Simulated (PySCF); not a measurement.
CH$_{6}$Si: frequency calculation

System: CH$_{6}$Si.
Method: RKS PBE0-D4/def2-TZVP, density fitting (PySCF 2.14.0).

The geometry comes from this level: PBE0-D4/def2-TZVP.

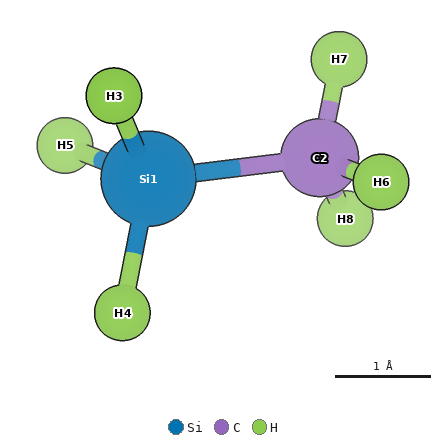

The structure as given in the input (ball-and-stick view, seen at a tilt; atoms are numbered from 1 in the order of the input). Bond lengths as drawn: C–H 1.09 Å, C–Si 1.87 Å and H–Si 1.49 Å.

Input
```python
import json, numpy as np
from pyscf import gto, scf, dft, mp, cc
EV, BOHR = 27.211386245988, 0.529177210903
mol = gto.M(atom="""
Si -1.062731 -0.451307 -0.836664
C 0.089827 -1.610493 0.072818
H -0.302745 0.414099 -1.779047
H -1.787792 0.427851 0.120404
H -2.070609 -1.217150 -1.619116
H 0.830006 -1.049172 0.647138
H 0.622819 -2.256650 -0.628068
H -0.466197 -2.246241 0.765284
""", basis="def2-tzvp", charge=0, spin=0, max_memory=8670, verbose=0)
def mean_field(mol, dm=None):
    mf = dft.RKS(mol, xc="pbe0").density_fit()
    mf.conv_tol = 1e-9; mf.grids.level = 4
    mf.kernel(dm0=dm)
    if not mf.converged: mf = mf.newton().run(mf.mo_coeff, mf.mo_occ)
    assert mf.converged
    return mf
def d4(mol):
    from pyscf.dispersion.dftd4 import DFTD4Dispersion
    real = gto.M(atom=[(mol.atom_pure_symbol(i), mol.atom_coord(i)) for i in range(8)], unit='B', charge=mol.charge, spin=None, basis='def2-svp', verbose=0)
    r = DFTD4Dispersion(real, xc="pbe0", atm=True).get_dispersion(grad=True); return r["energy"], r["gradient"]
def energy_and_gradient(mol, dm=None):
    mf = mean_field(mol, dm); e, g = d4(mol)
    return mf, (mf.e_tot + e) * EV, (mf.nuc_grad_method().kernel()[:8] + g) * EV / BOHR
out = {}
from pyscf.hessian import thermo
mf = mean_field(mol); n = mol.natm; h = mf.Hessian().kernel(); x0 = mol.atom_coords()
for i in range(n):
    for a in range(3):
        g = []
        for s in (1, -1):
            x = x0.copy(); x[i, a] += s * 0.005; g.append(d4(mol.set_geom_(x, unit='B', inplace=False))[1])
        h[i, :, a, :] += (g[0] - g[1]) / 0.01
for i in range(n): h[i, i] -= h[i].sum(0)  # translational sum rule: the analytic Hessian lacks the grid's response
w = thermo.harmonic_analysis(mol, h, imaginary_freq=False)['freq_wavenumber']; r = w[w > 0] * 1.239842e-4; T = [298.15, 498.15, 698.15, 898.15]
print("Vibrations: " + " ".join(f"{a:.2f}" for a in w) + f" cm⁻¹, zero-point energy {r.sum() / 2:.6f} eV")
A = [r.sum() / 2 + 8.617333e-5 * t * np.log(1 - np.exp(-r / 8.617333e-5 / t)).sum() for t in T]
out.update(energy=(mf.e_tot + d4(mol)[0]) * EV, converged=True, hessian=(h.transpose(0, 2, 1, 3).reshape(3 * n, -1) * EV / BOHR**2).round(5).tolist(), temperatures=T, free_energy=A)
out['s2'] = mf.spin_square()[0]; out['nelec'] = mol.nelec
print(f"Total energy {out['energy']:.6f} eV, <S^2> {out['s2']:.4f}")
json.dump(out, open("out.json", "w"), default=float)
```

Run as:
```bash
OMP_NUM_THREADS=4 python run.py
```

What the program printed
```
Vibrations: 197.75 514.25 514.41 706.80 879.49 879.58 935.56 951.54 951.63 1278.47 1452.64 1452.65 2217.91 2218.97 2219.02 3054.73 3140.72 3140.82 cm⁻¹, zero-point energy 1.655618 eV
Total energy -9008.417178 eV, <S^2> 0.0000
```

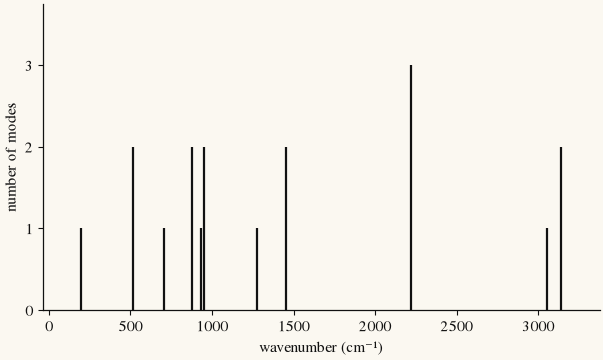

Harmonic vibrational wavenumbers from the force constants; neighbouring modes closer than 13 cm⁻¹ are counted in one stick. 18 modes from 198 to 3141 cm⁻¹, none imaginary.

Key numbers

```tsv
quantity	value
outcome	converged
total energy	−9008.4172 eV
hardware	4 threads of Arm Neoverse V2, 108 GiB of memory available, shared host
wall time	74 s (CPU time 4.4 min)
peak memory	1.4 GiB
```
